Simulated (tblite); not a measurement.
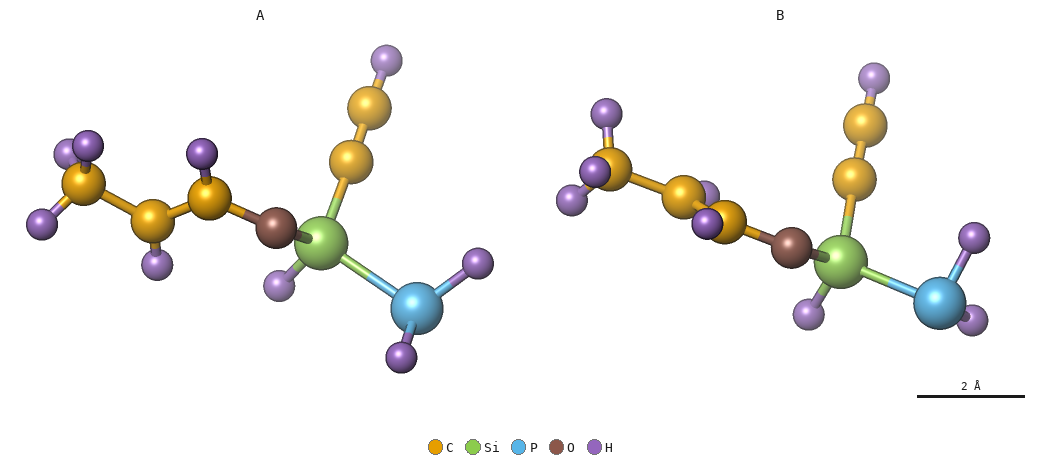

Two geometries of C₅H₉OPSi, drawn at one scale. One is the start of a relaxation, the other its converged end. The picture is a ball-and-stick view, seen at a tilt.

Level of theory: GFN2-xTB geometry optimisation, gas phase in tblite 0.8.0. 

Q: Which of the two is the end point?

A: Structure B is the relaxed one. Over 221 geometry steps the energy falls by 0.999 eV. An H atom moves most after the best rigid fit: 2.46 Å. Largest moves by element: H 2.46 Å, P 0.79 Å, C 0.56 Å, Si 0.45 Å, O 0.40 Å. Among the contacts that change: O–Si 1.710 → 1.625 Å, H–P 1.466 → 1.384 Å, C–Si 1.815 → 1.861 Å, C–O 1.374 → 1.350 Å. Bond angles that change, for instance: Si–P–H 111.4° → 93.7°, H–P–H 109.8° → 92.4°, Si–P–H 110.4° → 95.7°. Among other motions, groups turn about C–O by about 55°. The run took 3.3 s on 1 thread of Arm Neoverse N1 (shared host).
